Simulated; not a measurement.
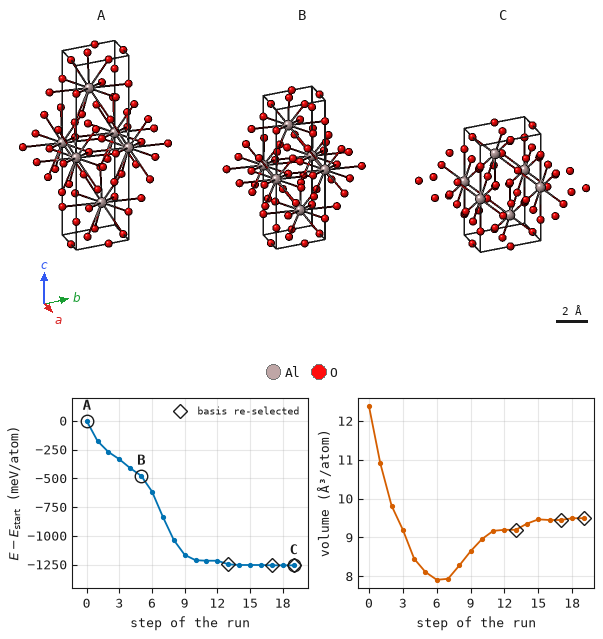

Frames of a relaxation of a crystal of AlO₅ (a generated structure, set up in R32) (coarse preliminary run), marked on the history of the run. The picture is a ball-and-stick view of the conventional cell (3 times the calculation's cell), seen slightly off an axis. Lengths and directions refer to the drawn axes.

These are results of DFT PBE, scalar-relativistic, plane waves, PAW, not measurements.

Input file:
```yaml
crystal:
  lattice:
    - [2.28229288, 1.31768241, 4.11473818]
    - [-2.28229288, 1.31768241, 4.11473818]
    - [0.0, -2.63536482, 4.11473818]
  atoms:
    - { symbol: Al, position: [0.5, 0.5, 0.5] }
    - { symbol: O, position: [0.61957282, 0.38042718, 0.0], spin: 1.0 }
    - { symbol: O, position: [0.15254025, 0.15254025, 0.15254025], spin: 1.0 }
    - { symbol: O, position: [0.0, 0.61957282, 0.38042718], spin: 1.0 }
    - { symbol: O, position: [0.38042718, 0.0, 0.61957282], spin: 1.0 }
    - { symbol: O, position: [0.84745975, 0.84745975, 0.84745975], spin: 1.0 }
basis:
  ecutwfc: 420
kpoints:
  mp_grid: { grid: [6, 6, 6] }
hamiltonian:
  xc: pbe
scf:
  occupations: { method: gaussian, width: 0.1 }
  lower_state_search: "off"
output:
  forces: true
  stress: true
  eigenvalues: true
  populations: true
magnetization:
  spin_polarized: true
relax:
  adjacent_minimum: "off"
  f_tol: 0.04
  max_steps: 70
  cell: { stress_tol: 0.4 }
```

Run as
```bash
dft run input.yaml --threads 1 --pin off --max-ram 2560MiB --backend cpu --events-out ev --progress --plain --runs-dir out
```

### Describe the path.

After 16 accepted moves (19 points after the start) the energy has fallen by 1257 meV per atom. Largest force component: 0.25 eV/Å at the start, 0.0015 eV/Å at the end. Pressure: −19.77 GPa at the start and 0.06 GPa at the end. The SCF was repeated 3 times at an unchanged geometry on a basis and grid sized afresh for the cell, which shifted the energy by 30.7 meV per atom at most. The largest moves relative to the cell, 0.63 Å, are those of O2, O4 and O5. O2 goes along −a. Al stays in place. Cell: a = b 4.565 → 5.258 Å (+15.2 %), c 12.344 → 7.139 Å (−42.2 %). Volume −23.3 %. Near-neighbour distances that change, for instance: Al1–O3 4.289 → 2.181 Å, O2–O3 2.649 → 1.813 Å, Al1–O2 2.503 → 1.929 Å, Al1–O3 (another image) 2.641 → 3.042 Å. New near contacts form: Al1–O3 (4.29 → 2.18 Å), Al1–O6 (4.29 → 2.18 Å). The space group (tolerance 0.01 Å) goes from R32 (No. 155) to R-3m (No. 166). Energy changes below include the shifts from bases selected anew. From step 0 to 5: O atoms move most (0.16 Å), volume −34.5 %, energy −477 meV per atom. From step 5 to 19: O atoms move most (0.44 Å), volume +17.1 %, energy −779 meV per atom.

| step | E − E(0), meV/atom | largest force component, eV/Å | pressure, GPa | volume, Å³/atom | note |
| --- | --- | --- | --- | --- | --- |
| 0 | 0.00 | 0.2493 | -19.77 | 12.374 |  |
| 1 | -175.57 | 0.1691 | -14.86 | 10.908 |  |
| 2 | -270.68 | 0.0995 | -7.07 | 9.818 |  |
| 3 | -333.75 | 0.8542 | -11.89 | 9.197 |  |
| 4 | -411.38 | 0.2001 | -1.78 | 8.452 |  |
| 5 | -477.42 | 1.1914 | 4.48 | 8.111 |  |
| 6 | -614.57 | 1.9315 | 11.72 | 7.911 |  |
| 7 | -835.67 | 2.0748 | 15.07 | 7.936 |  |
| 8 | -1036.31 | 1.0183 | 12.69 | 8.281 |  |
| 9 | -1165.43 | 0.8969 | 5.57 | 8.647 |  |
| 10 | -1212.15 | 0.4265 | 1.00 | 8.958 |  |
| 11 | -1216.28 | 0.0591 | 0.19 | 9.171 |  |
| 12 | -1216.44 | 0.0206 | -0.30 | 9.198 |  |
| 13 | -1247.11 | 0.0106 | 3.40 | 9.198 | same geometry, new basis |
| 14 | -1253.52 | 0.0237 | 1.32 | 9.358 |  |
| 15 | -1253.47 | 0.0477 | -0.44 | 9.467 |  |
| 16 | -1253.62 | 0.0039 | 0.04 | 9.450 |  |
| 17 | -1256.51 | 0.0040 | 0.53 | 9.450 | same geometry, new basis |
| 18 | -1256.36 | 0.0016 | 0.04 | 9.496 |  |
| 19 | -1256.65 | 0.0015 | 0.06 | 9.496 | same geometry, new basis |

The PBE cell relaxation behind this (6 atoms in its input) needed 12 min (wall time) on one thread of Intel Xeon at 2.5 GHz (Skylake/Cascade Lake), with a peak memory of 0.47 GiB. The host was shared, and the program was a development build.
